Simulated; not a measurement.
# Interface layers in Ag/MgO/Ti, part 6 of 7

What does a monolayer at the interface do to tunnelling in Ag/MgO/Ti? The lower electrode is Ag fcc(111), the upper one Ti hcp(0001); the barrier is MgO rock salt(111) (O and Mg faces). In the first transport cell, after relaxation, the nearest pair of electrode and barrier is Ag–O at 2.09 Å, along the normal, at the lower face and Ti–Mg at 3.23 Å, at a slant, at the upper one. Added layers are forced onto the same net, whatever their own spacing. All share a net of side 2.97 Å, which strains the lower electrode by +1.2 %, the upper one by +1.4 % and the barrier by -1.2 %, against typed lattice constants near PBE's. The first steps treat the bulk electrodes alone.

PBE DFT, plane waves, PAW files (the session's first sound run).

So far, transmission at the Fermi level (a spin, zone mean): step 5 (the open system: T(E), inserted clean, atomic planes in the barrier 6) 1.9e-4; step 6 (conductance, inserted clean, atomic planes in the barrier 6) 2.4e-4; step 8 (the open system: T(E), inserted 2 monolayer of Ta at the left face, gap between …) 1.9e-5; step 9 (conductance, inserted 2 monolayer of Ta at the left face, gap between the …) 1.5e-4.

## (10) Relaxing the interfaces, 15 atoms, spin collinear, start atoms

This step: PBE DFT, plane waves, PAW files.

System of this step: Ag/1 monolayer of Co/MgO/Ti. The cell holds 15 atoms: 4 Ag, 1 Co, 3 O, 3 Mg and 4 Ti. Its edges and angles: a = 2.970 Å, b = 2.970 Å, c = 42.887 Å, α = 90.0°, β = 90.0°, γ = 120.0°. Vacuum lies along c.

The new interface needs a relaxation of its own, since bond lengths at the faces set the dipole and the overlap. A short slab in vacuum serves: only the barrier and the layers next to it are taken over, and later cells can add or drop layers in the barrier's middle. The dipole correction removes the field that unlike faces would set up across the vacuum.

input.yaml

```yaml
crystal:
  lattice:
    - [2.97, 0.0, 0.0]
    - [-1.485, 2.5720954492, 0.0]
    - [0.0, 0.0, 42.8872518887]
  atoms:
    - { symbol: Ag, position: [0.0, 0.0, 0.1865356172] }
    - { symbol: Ag, position: [0.33333333, 0.66666667, 0.2419299279] }
    - { symbol: Ag, position: [0.66666667, 0.33333333, 0.2973242386] }
    - { symbol: Ag, position: [0.0, 0.0, 0.3527185494] }
    - { symbol: Co, position: [0.33333333, 0.66666667, 0.4031462765], spin: 1.7 }
    - { symbol: O, position: [0.33333333, 0.66666667, 0.4490806723] }
    - { symbol: Mg, position: [0.66666667, 0.33333333, 0.4779221018] }
    - { symbol: O, position: [0.0, 0.0, 0.5067635313] }
    - { symbol: Mg, position: [0.33333333, 0.66666667, 0.5356049607] }
    - { symbol: O, position: [0.66666667, 0.33333333, 0.5644463902] }
    - { symbol: Mg, position: [0.0, 0.0, 0.5932878197] }
    - { symbol: Ti, position: [0.33333333, 0.66666667, 0.6523828398] }
    - { symbol: Ti, position: [0.66666667, 0.33333333, 0.7060766875] }
    - { symbol: Ti, position: [0.33333333, 0.66666667, 0.7597705352] }
    - { symbol: Ti, position: [0.66666667, 0.33333333, 0.8134643828] }
magnetization:
  spin_polarized: true
kpoints:
  mp_grid: { grid: [12, 12, 1] }
scf:
  occupations: { method: fermi_dirac, width: 0.1 }
  max_iter: 150
hamiltonian:
  xc: pbe
efield:
  axis: 3
  dipole_correction: true
relax:
  f_tol: 0.04
  max_steps: 60
output:
  forces: true
```

Command:

```bash
$ dft run input.yaml --threads 4 --pin off --max-ram 12288MiB --backend cpu --events-out ev --progress --plain --runs-dir out
```

Numbers of over 12 decimals in the logs are rounded to 6 here.

Log:

```text
[...]
Crystal: 15 atoms, lattice volume = 327.621 Å³
Basis set: ecut = 420 eV, 6275 PW (Γ), exchange–correlation on 40×40×576 points (8 copies of the dense FFT grid, shifted against one another)
Bands: 115, of which v1, the nominal top of the filled ones, is band 95 counted from 1 (94 counted from 0)
[...]
- { symbol: Mg, position: [0.333333, 0.666667, 0.530785] }
    - { symbol: O, position: [0.666667, 0.333333, 0.562393] }
[...]
- { symbol: Ti, position: [0.333333, 0.666667, 0.651491] }
    - { symbol: Ti, position: [0.666667, 0.333333, 0.703197] }
    - { symbol: Ti, position: [0.333333, 0.666667, 0.759144] }
    - { symbol: Ti, position: [0.666667, 0.333333, 0.809246] }
[key lines of the parts left out:]
SCF converged after 11 iterations
Magnetization: 2.3742 μB (95.6871 up, 93.3129 down)
Free energy (F): -52964.987847 eV
Fermi energy:    7.344637 eV
Dipole field:    D = 0.000892 V/Å  (p = 0.001616 e·Å, saw-weighted, corrected)
Work function:   Φ+ = 4.3383 eV   Φ− = 4.3768 eV
```

It took 6.6 min on 4 threads of Arm Neoverse V1, shared host; peak memory 1.7 GiB.

Relaxation path:

| step | energy less that of the first step (eV) | largest force component (eV/Å) |
| --- | --- | --- |
| 1 | 0.0000 | 2.6063 |
| 2 | -0.3964 | 1.4624 |
| 3 | -0.5740 | 0.5592 |
| 4 | -0.6349 | 0.1958 |
| 5 | -0.6375 | 0.0750 |
| 6 | -0.6379 | 0.0503 |
| 7 | -0.6380 | 0.0019 |

The run keeps the 6 symmetry operations that it works with, so distortions that break them were not tested.

The atoms that moved most (Å):

| atom | dx | dy | dz | length |
| --- | --- | --- | --- | --- |
| Ag1 | 0.000 | 0.000 | 0.266 | 0.266 |
| Ag2 | 0.000 | 0.000 | 0.245 | 0.245 |
| Ag4 | 0.000 | 0.000 | 0.219 | 0.219 |
| Ag3 | 0.000 | 0.000 | 0.218 | 0.218 |
| Mg7 | 0.000 | 0.000 | -0.215 | 0.215 |
| Mg9 | 0.000 | 0.000 | -0.207 | 0.207 |
| Co5 | 0.000 | 0.000 | 0.186 | 0.186 |
| Ti15 | 0.000 | 0.000 | -0.181 | 0.181 |

The largest force component on a free atom ends at 0.0019 eV/Å. At one or more of this run's solves the program warned of density in the dipole ramp over its bound, where dipole, forces and levels can be off.

## (11) T(E) of the junction, inserted 1 monolayer of Co at the left face, gap between the electrodes 12.59 Å

This step: PBE DFT, plane waves, PAW files; ballistic transmission by layer matching between semi-infinite leads.

System of this step: Ag/1 monolayer of Co/MgO/Ti. The cell holds 26 atoms: 8 Ag, 1 Co, 3 O, 3 Mg and 11 Ti. Its edges and angles: a = 2.970 Å, b = 2.970 Å, c = 66.170 Å, α = 90.0°, β = 90.0°, γ = 120.0°. Regions: left electrode, 8 atoms (8 Ag); barrier, 7 atoms (1 Co, 3 O and 3 Mg); right electrode, 11 atoms (11 Ti). Vacuum lies along c.

A wide window again for the changed junction, to set beside the clean one.

input.yaml

```yaml
crystal:
  lattice:
    - [2.97, 0.0, 0.0]
    - [-1.485, 2.5720954492, 0.0]
    - [0.0, 0.0, 66.1701198663]
  atoms:
    - { symbol: Ag, position: [0.66666667, 0.33333333, 0.1057879299] }
    - { symbol: Ag, position: [0.0, 0.0, 0.1415792105] }
    - { symbol: Ag, position: [0.33333333, 0.66666667, 0.1773704911] }
    - { symbol: Ag, position: [0.66666667, 0.33333333, 0.2131617717] }
    - { symbol: Ag, position: [0.0, 0.0, 0.2489530523] }
    - { symbol: Ag, position: [0.33333333, 0.66666667, 0.284744333] }
    - { symbol: Ag, position: [0.66666667, 0.33333333, 0.3205356136] }
    - { symbol: Ag, position: [0.0, 0.0, 0.3564485044] }
    - { symbol: Co, position: [0.33333333, 0.66666667, 0.3886412315], spin: 1.7 }
    - { symbol: O, position: [0.33333333, 0.66666667, 0.4156794377] }
    - { symbol: Mg, position: [0.66666667, 0.33333333, 0.4310460466] }
    - { symbol: O, position: [0.0, 0.0, 0.4516813734] }
    - { symbol: Mg, position: [0.33333333, 0.66666667, 0.4685505121] }
    - { symbol: O, position: [0.66666667, 0.33333333, 0.4890369029] }
    - { symbol: Mg, position: [0.0, 0.0, 0.5064098718] }
    - { symbol: Ti, position: [0.33333333, 0.66666667, 0.5467844202] }
    - { symbol: Ti, position: [0.66666667, 0.33333333, 0.5802970278] }
    - { symbol: Ti, position: [0.33333333, 0.66666667, 0.6151764769] }
    - { symbol: Ti, position: [0.66666667, 0.33333333, 0.6500559261] }
    - { symbol: Ti, position: [0.33333333, 0.66666667, 0.6849353752] }
    - { symbol: Ti, position: [0.66666667, 0.33333333, 0.7198148244] }
    - { symbol: Ti, position: [0.33333333, 0.66666667, 0.7546942735] }
    - { symbol: Ti, position: [0.66666667, 0.33333333, 0.7895737227] }
    - { symbol: Ti, position: [0.33333333, 0.66666667, 0.8244531718] }
    - { symbol: Ti, position: [0.66666667, 0.33333333, 0.859332621] }
    - { symbol: Ti, position: [0.33333333, 0.66666667, 0.8942120701] }
magnetization:
  spin_polarized: true
kpoints:
  mp_grid: { grid: [12, 12, 1] }
scf:
  occupations: { method: fermi_dirac, width: 0.1 }
  max_iter: 150
hamiltonian:
  xc: pbe
output:
  transmission:
    kmesh: [18, 18]
    e_range: [-2, 3]
    de: 0.1
    leads: [[3, 4], [20, 22]]
  dos: { projected: true, e_range: [-6, 5], de: 0.05 }
  write_potential: true
  write_density: true
  volumetric_format: npy
```

Log:

```text
[...]
Crystal: 26 atoms, lattice volume = 505.482 Å³
Basis set: ecut = 420 eV, 9677 PW (Γ)
Bands: 211, of which v1, the nominal top of the filled ones, is band 175 counted from 1 (174 counted from 0)
Symmetry: 6 space group operations
[...]
k-points: 19 of 144 (time reversal used)
[...]
Starting moments: Σ|m| = 1.7 μB on 1 of 26 sites
[...]
points     : 37, standing for a mesh of 18 x 18
[...]
channels       : 8.240741e-1 up, 8.240741e-1 down
[...]
slowest decay  : 0.0382 /Å at (0.0000, 0.0000)
[...]
channels       : 5.679012e-1 up, 5.679012e-1 down
[...]
slowest decay  : 0.0287 /Å at (0.3333, 0.1667)
  junction   : crystal 0 to crystal 1, 15.99 to 45.78 Å
    transmission   : 8.758289e-5 up, 2.549268e-4 down
[...]
[key lines of the parts left out:]
SCF converged after 22 iterations
Magnetization: 2.4431 μB (175.7216 up, 173.2784 down)
Free energy (F): -100824.943130 eV
Fermi energy:    10.406859 eV
```

Wall time 12 min (4 threads); peak memory 5.3 GiB; 47 min of CPU time.

Each spin. The transmission, zone mean by energy, zero at the Fermi level:

| energy (eV) | transmission, up | transmission, down |
| --- | --- | --- |
| -2.00 | 0.0201 | 3.9e-4 |
| -1.70 | 0.0158 | 1.5e-4 |
| -1.40 | 0.00746 | 4.1e-4 |
| -1.30 | 0.00939 | 3.9e-4 |
| -1.10 | 5.6e-4 | 1.5e-4 |
| -0.80 | 7.0e-5 | 7.4e-5 |
| -0.50 | 1.5e-4 | 2.8e-4 |
| -0.20 | 8.9e-5 | 3.1e-4 |
| 0.00 | 8.8e-5 | 2.5e-4 |
| 0.10 | 9.0e-5 | 5.0e-4 |
| 0.40 | 1.7e-4 | 0.00243 |
| 0.60 | 3.3e-4 | 0.00227 |
| 0.90 | 2.3e-4 | 4.4e-4 |
| 1.20 | 2.0e-4 | 4.6e-4 |
| 1.50 | 1.9e-4 | 3.1e-4 |
| 1.80 | 1.2e-4 | 9.7e-5 |
| 2.10 | 9.5e-5 | 5.3e-5 |
| 2.40 | 3.6e-5 | 3.9e-5 |
| 2.70 | 6.1e-5 | 7.5e-5 |
| 3.00 | 1.5e-4 | 2.0e-4 |

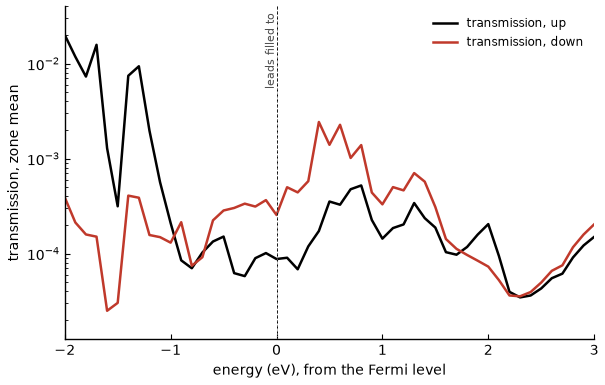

Transmission, zone mean, plotted against energy.

At the Fermi level the transmission is 8.8e-5 (up) and 2.5e-4 (down), as a zone mean for one spin on this coarse mesh. In the worse lead the potential repeats within 22 meV, which the program lets pass.

## (12) Conductance on a fine mesh, inserted 1 monolayer of Co at the left face, gap between the electrodes 12.59 Å

The conductance of the changed junction, on the mesh and energies of the first conductance run.

Edit input.yaml of step 11 so:

```diff
@@ -43,9 +43,5 @@
   transmission:
-    kmesh: [18, 18]
-    e_range: [-2, 3]
-    de: 0.1
+    kmesh: [36, 36]
+    e_range: [-0.26, 0.27]
+    de: 0.0375
     leads: [[3, 4], [20, 22]]
-  dos: { projected: true, e_range: [-6, 5], de: 0.05 }
-  write_potential: true
-  write_density: true
-  volumetric_format: npy
```

Log:

```text
[...]
Crystal: 26 atoms, lattice volume = 505.482 Å³
Basis set: ecut = 420 eV, 9677 PW (Γ)
Bands: 211, of which v1, the nominal top of the filled ones, is band 175 counted from 1 (174 counted from 0)
Symmetry: 6 space group operations
[...]
k-points: 19 of 144 (time reversal used)
[...]
Starting moments: Σ|m| = 1.7 μB on 1 of 26 sites
[...]
slowest decay  : 0.0135 /Å at (0.0278, 0.0000)
[...]
filled         : 37.9 meV under the level at which it is neutral
    channels       : 6.327160e-1 up, 6.327160e-1 down
[...]
slowest decay  : 0.0225 /Å at (0.2222, 0.2222)
  junction   : crystal 0 to crystal 1, 15.99 to 45.78 Å
    transmission   : 1.060080e-4 up, 4.880838e-4 down
[...]
resistance     : 3.2653e0 Ω µm² beyond half of each lead's own
[key lines of the parts left out:]
SCF converged after 22 iterations
Magnetization: 2.4431 μB (175.7216 up, 173.2784 down)
Free energy (F): -100824.943130 eV
Fermi energy:    10.406859 eV
```

It took 15 min on 4 threads; peak memory 4.2 GiB; 55 min of CPU time.

G = 3.1e11 S/m² (1/G = 3.27 Ω µm²), 1.3 times the clean junction, a change inside the error estimates. The largest error estimate is 48 %, from the leads' potential steps. In the worse lead the potential repeats within 22 meV, which the program lets pass, though it still puts 48 % of error on the junction's conductance through them.

## (13) The runs side by side

This step: Conductance with and without an inserted layer.

No new run: the results side by side.

Ladder, by row:

| level | run | G (S/m²) | resistance beyond half of each lead's own (Ω µm²) | core seconds |
| --- | --- | --- | --- | --- |
| clean | converged | 2.42e11 | 4.134 | 928.1 |
| 2 monolayer of Ta at the left face | converged | 9.06e10 | 11.04 | 1023 |
| 1 monolayer of Co at the left face | converged | 3.06e11 | 3.265 | 3300 |

[end of part 6 of 7]

[Logs are printed without paths, hosts, clocks, repeated set-up lines and the standing remarks that a program may print on its own settings, such as how far it seeks lower states.]

[Hosts, paths, dates, database ids (printed as entryN), source tags and the programs' standing remarks are cut or masked in the printed files.]
